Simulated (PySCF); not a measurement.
```xyz
12

B    -0.3415    0.2027    1.2605
B     0.1863   -1.2779    0.3354
B     0.3196    0.2844   -0.2885
B    -1.2551   -1.2062    1.1943
B    -1.2525   -0.3117   -0.2320
H    -0.1768    0.9970    2.1869
H     0.9725   -2.2116    0.1737
C     1.2328    1.1491   -1.1434
C     1.9755    1.8529   -1.8398
H     2.6191    2.4645   -2.4420
H    -1.9972   -1.8969    1.8820
H    -2.1671   -0.1290   -1.0360
```

Geometry: PBE0-D3(BJ)/def2-SVP.

The calculation used PySCF, PBE0/pcSseg-1, SCF density, gas phase, non-relativistic.

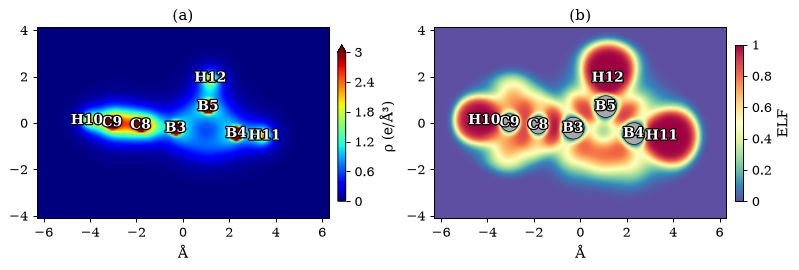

C2H5B5 (charge −2). (a) electron density; (b) electron localisation function on the plane of atoms B4, B5 and H12. Grey discs cover the atomic cores in the ELF map.

**What do the fields say about this system?**

The plane passes through B, C and H nuclei.
C–C (1.24 Å): the density is about 2.6 e/Å³ at the midpoint; the ELF peaks at about 0.85 between the atoms (a multiple bond).
C–B (1.52 Å): ρ is about 1.4 e/Å³ halfway; the ELF peaks at about 0.95 between the atoms: localised, covalent bonding.
B–B (1.68 Å): ρ is about 0.89 e/Å³ halfway; the ELF peaks at about 0.80 between the atoms; a shared electron pair.
C–H (1.07 Å): ρ is about 1.9 e/Å³ halfway; the ELF climbs to about 1 towards the hydrogen, as it does in any bond to H (an ordinary covalent bond to hydrogen).
B–H (1.23 Å): ρ is about 1 e/Å³ halfway; the ELF climbs to about 1 towards the hydrogen; a covalent bond by its length.

A run of the PBE0/pcSseg-1 NMR shielding calculation behind this (12 atoms in its input) took 32 s (wall time) on one thread of Arm Neoverse N1, with a peak memory of 0.69 GiB. The host was shared with other jobs.
